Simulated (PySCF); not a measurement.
# C5H6FN: NMR shifts, electronic excitations and K edges in gas and solvents, part 2 of 2

PySCF 2.14.0. Atoms count from 0. Earlier steps stand in the parts before.

### Step 8. K-edge absorption: BHandHLYP/aug-pcX-1+pcseg-1

What the job is given:

```
{"job": {"kind": "xas", "xc": "BHandHLYP", "basis": {"default": "aug-pcX-1", "H": "pcseg-1"}}, "charge": 0, "multiplicity": 1}
C     -2.286260     0.130682    -0.335169
N     -0.852547     0.145561    -0.214055
C     -0.077083     1.261704    -0.099627
C      1.251958     0.884809    -0.065661
C      1.249966    -0.524291    -0.169797
F      2.328222    -1.299635    -0.169945
C     -0.051063    -0.968231    -0.264091
H     -2.728321    -0.591520     0.367410
H     -2.679388     1.126987    -0.095125
H     -2.603877    -0.133003    -1.356896
H     -0.528111     2.250719    -0.049293
H      2.118690     1.533794     0.029583
H     -0.454073    -1.973183    -0.354351
```

With the program's defaults for keys left out, this is: core-valence-separated TDA BHandHLYP/aug-pcX-1 H:pcseg-1, K edges, non-relativistic, gas phase.

Standard output:

```text
coarse grid: 11304 points
cycle   1  E = -348.3821435008  dE =  1.456e+00  |g| = 4.710e-01  |ddm| = 5.289e+00
cycle   2  E = -348.3977118688  dE = -1.557e-02  |g| = 4.446e-01  |ddm| = 1.062e+00
cycle   3  E = -348.4285725480  dE = -3.086e-02  |g| = 7.259e-02  |ddm| = 4.570e-01
cycle   4  E = -348.4293449391  dE = -7.724e-04  |g| = 3.755e-02  |ddm| = 1.355e-01
cycle   5  E = -348.4296451756  dE = -3.002e-04  |g| = 7.836e-03  |ddm| = 5.615e-02
cycle   6  E = -348.4296578255  dE = -1.265e-05  |g| = 2.743e-03  |ddm| = 1.261e-02
cycle   7  E = -348.4296594032  dE = -1.578e-06  |g| = 4.652e-04  |ddm| = 4.305e-03
final grid: 110872 points
cycle   8  E = -348.4732462088  dE = -8.767e-05  |g| = 3.786e-03  |ddm| = 8.371e-02
cycle   9  E = -348.4732461935  dE =  1.523e-08  |g| = 3.687e-03  |ddm| = 9.529e-03
cycle  10  E = -348.4732486252  dE = -2.432e-06  |g| = 5.474e-04  |ddm| = 4.560e-03
cycle  11  E = -348.4732486687  dE = -4.353e-08  |g| = 2.700e-04  |ddm| = 7.232e-04
cycle  12  E = -348.4732486840  dE = -1.533e-08  |g| = 5.734e-05  |ddm| = 3.810e-04
cycle  13  E = -348.4732486849  dE = -8.806e-10  |g| = 2.829e-05  |ddm| = 8.564e-05
converged SCF energy = -348.4732486849

C K edge
   eV          f      from atoms
  283.999   0.05074   C3
  284.256   0.06142   C2
  284.529   0.05306   C6
  285.766   0.01492   C3
  285.861   0.07110   C4
  286.272   0.00464   C3
  286.394   0.01921   C6
  286.453   0.01852   C2
  286.556   0.01388   C0
  286.572   0.00032   C3
  286.675   0.00210   C3
  287.039   0.02731   C0
  287.188   0.00201   C3
  287.207   0.00383   C3
  287.218   0.03581   C0
  287.348   0.00493   C6
  287.402   0.00135   C3
  287.442   0.00017   C6
  287.549   0.04083   C4
  287.566   0.01701   C0
  287.574   0.00134   C2
  287.637   0.00031   C3
  287.791   0.01059   C6
  287.796   0.00053   C3

N K edge
   eV          f      from atoms
  400.095   0.03923   N1
  402.379   0.00183   N1
  402.745   0.01427   N1
  403.149   0.00028   N1
  403.487   0.00148   N1
  403.520   0.00155   N1
  403.583   0.00258   N1
  403.765   0.00226   N1

F K edge
   eV          f      from atoms
  686.257   0.01714   F5
  687.150   0.00564   F5
  687.509   0.01796   F5
  687.798   0.00219   F5
  688.020   0.00198   F5
  688.284   0.00471   F5
  688.460   0.00176   F5
  688.521   0.00315   F5
```

Wall time 42 s (1 thread, shared host).

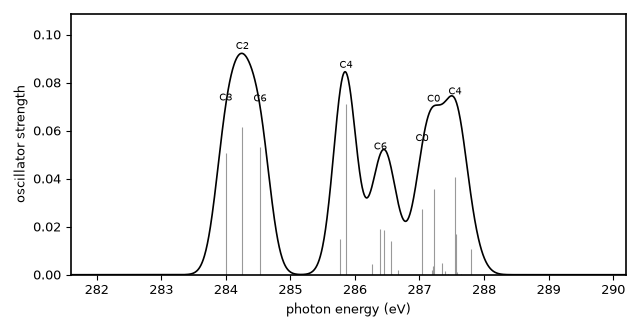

The C K edge. Lines are broadened to a width of 0.40 eV (Gaussian).

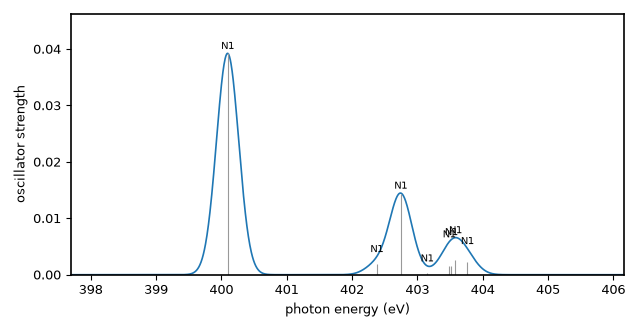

The N K edge. Lines are broadened to a width of 0.40 eV (Gaussian).

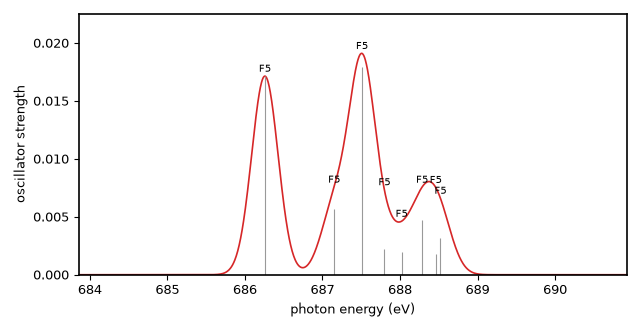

The F K edge. Lines are broadened to a width of 0.40 eV (Gaussian).

### Step 9. Run by run: NMR shifts

Shifts (ppm) of some atoms, chosen among heavy atoms and hydrogens apart, with basis size and wall time:

| run | C2 | C6 | C3 | H12 | H10 | N1 | F5 | functions | time |
| --- | --- | --- | --- | --- | --- | --- | --- | --- | --- |
| PBE0/pcSseg-1 in benzene | 122.9 | 108.6 | 100.7 | 6.52 | 6.31 | 167.7 | -170.1 | 149 | 26 s |
| PBE0/pcSseg-1 in chloroform | 123.6 | 109.3 | 100.2 | 6.62 | 6.42 | 170.9 | -171.9 | 149 | 26 s |

The continuum's effect on the ground state:

| solvent | ε | polarisation energy (Eh) | μ (D) |
| --- | --- | --- | --- |
| benzene | 2.27 | -0.0040 | 3.98 |
| chloroform | 4.71 | -0.0066 | 4.25 |

### Step 10. Run by run: electronic excitations

Excitations and ground-state properties, with basis size and wall time:

| run | lowest singlet (eV) | brightest (eV) | f | gap (eV) | α (Å³) | μ (D) | functions | time |
| --- | --- | --- | --- | --- | --- | --- | --- | --- |
| CAM-B3LYP/def2-SVPD | 6.02 | 6.22 | 0.132 | 8.70 | 9.65 | 3.55 | 191 | 46 s |
| CAM-B3LYP/def2-SVPD in benzene | 6.09 | 6.17 | 0.174 | 8.90 | 11.00 | 4.03 | 191 | 34 s |
| CAM-B3LYP/def2-SVPD in chloroform | 6.10 | 6.20 | 0.175 | 8.99 | 11.91 | 4.31 | 191 | 33 s |

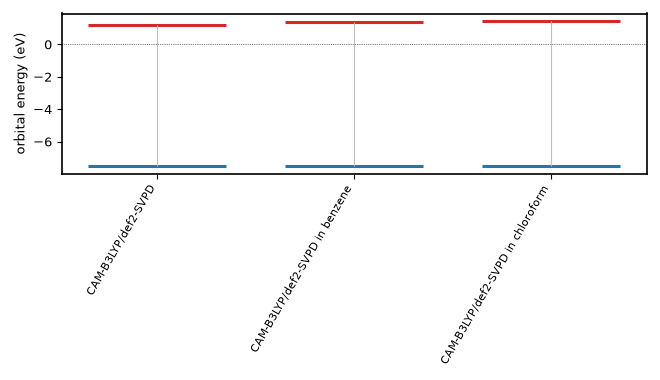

HOMO (blue) and LUMO (red) run by run.

The continuum's effect on the ground state:

| solvent | ε | polarisation energy (Eh) | μ (D) |
| --- | --- | --- | --- |
| benzene | 2.27 | -0.0038 | 4.03 |
| chloroform | 4.71 | -0.0063 | 4.31 |

### Step 11. Outcome

This closing draws on all 2 parts.

| quantity | value |
| --- | --- |
| point group | C1 |
| rotational constants (main isotopes) | 6.99, 2.00, 1.57 GHz |
| 13C shifts against TMS (PBE0/pcSseg-1, benzene) | 160.5, 122.9, 108.6, 100.7, 37.5 ppm |
| 1H shifts against TMS (PBE0/pcSseg-1, benzene, means over atoms taken as alike) | 6.52, 6.31, 5.97, 3.53 ppm |
| 15N shifts against NH3 (PBE0/pcSseg-1, benzene) | 167.7 ppm |
| 19F shifts against CFCl3 (PBE0/pcSseg-1, benzene) | -170.1 ppm |
| lowest singlet (CAM-B3LYP/def2-SVPD) | 6.02 eV (206 nm), f = 0.002 |
| brightest single state of those computed | state 2, 6.22 eV, f = 0.132 |
| C K edge | first line 284.00 eV, strongest 285.86 eV (f = 0.071) |
| N K edge | first line 400.10 eV, strongest 400.10 eV (f = 0.039) |
| F K edge | first line 686.26 eV, strongest 687.51 eV (f = 0.018) |
| range of the shift of N1 | 167.7 to 170.9 ppm |
| range of the lowest singlet | 6.02 to 6.10 eV |

Relaxing lowered the energy by 0.049 eV in 14 steps; the close pair that moved most is C4–F5, from 1.345 to 1.328 Å. No frequency check was run at this level, so the end point may be a saddle. At PBE0/pcSseg-1: Shielding is most anisotropic at N1 (span 190 ppm, paramagnetic term -233 ppm). NICS(1)zz of -27 ppm above the planar ring from N1 marks a diatropic (aromatic) ring current. The first singlet state (HOMO→LUMO 0.88) lies at 6.02 eV and is weak; of the 6 states computed, the strongest absorption comes from state 2 at 6.22 eV. At the C edge the strongest single line lifts a 1s electron of C4 into several orbitals, led by LUMO+8 (weight 0.34), 1.9 eV above the first line. At the F edge the strongest single line lifts a 1s electron of F5 into several orbitals, led by LUMO+3 (weight 0.50), 1.3 eV above the first line. Absolute edge energies from this method are off by several eV; spacings are better. In ppm, N1 moves most: its shift spreads over 3.2 ppm, from 167.7 (PBE0/pcSseg-1 in benzene) to 170.9 (PBE0/pcSseg-1 in chloroform). The continuum holds electrostatics alone: no hydrogen bonds to the solvent, and the gas-phase geometry is kept.
